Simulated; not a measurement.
# HBrF (doublet): trial inputs and their diagnosis at distance Br1–H2 along a hydrogen transfer = 1.717 Å

2 inputs are run for HBrF (doublet) as typed; the log has to tell whether the result can be used and what must change.

Program: an electronic-structure code, Gaussian basis. Level of theory: the settings change from run to run. These are calculated values, not measurements.

### 1 The geometry

The geometry derives from fragments relaxed apart (PBE0/def2-TZVP) and kept rigid, so it is no stationary point. A hydrogen atom is moved between rigid fragments. No spin-orbit coupling is included. The filled d shell of Br counts as core when cores are frozen.

3 atoms, charge 0, spin multiplicity 2.

Atoms are counted from 1 here; the program's logs count them from 0.

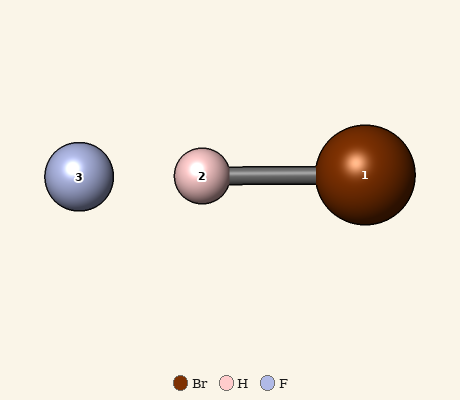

The structure; bromine brown, hydrogen pink, fluorine light blue; atoms are numbered from 1 in the order of the file.

### 2 Input 1

The input, in.yaml:

```yaml
crystal:
  periodic: [false, false, false]
  atoms:
    - {symbol: Br, position_ang: [0.000000, 0.000000, -1.576667]}
    - {symbol: H, position_ang: [0.000000, 0.000000, 0.140333]}
    - {symbol: F, position_ang: [0.000000, 0.000000, 1.436333]}
basis:
  gaussian: {orbitals: cc-pVDZ}
magnetization: {spin_polarized: false, initial_magnetization: 1}
correlation: {method: sc_nevpt2, electrons: valence}
output: {forces: true}
```

Launch:

```
$ dft run in.yaml --threads 1 --pin off --events-out ev --progress --plain --max-ram 2393MiB
```

The program printed:

```text
Error: this correlation method needs an active space: name one as the reference
```

Run time: 0.03 s. Hardware: 1 thread of Intel Xeon Platinum 8259CL at 2.50GHz, shared host.

**Diagnosis.** The run was refused. This method needs an active space and has none. Cure: add an active_space block.

### 3 Input 2

The input, in.yaml:

```yaml
crystal:
  periodic: [false, false, false]
  atoms:
    - {symbol: Br, position_ang: [0.000000, 0.000000, -1.576667]}
    - {symbol: H, position_ang: [0.000000, 0.000000, 0.140333]}
    - {symbol: F, position_ang: [0.000000, 0.000000, 1.436333]}
basis:
  gaussian: {orbitals: "6-31G*"}
magnetization: {spin_polarized: false, initial_magnetization: 1}
correlation: {method: fic_mrcisd_q, electrons: all}
output: {forces: true}
```

Launched as before.

The program printed:

```text
Error: this correlation method needs an active space: name one as the reference
```

Run time: 0.03 s. Hardware: 1 thread of Intel Xeon Platinum 8259CL at 2.50GHz, shared host.

What is wrong: The run was refused. This method needs an active space and has none. Cure: add an active_space block.

### 4 How the runs ended

```tsv
input	level	ended	cause	time
1	'sc_nevpt2'/cc-pVDZ	refused	this method needs an active space and has none	0.03 s
2	'fic_mrcisd_q'/6-31G*	refused	this method needs an active space and has none	0.03 s
```

2 refused.
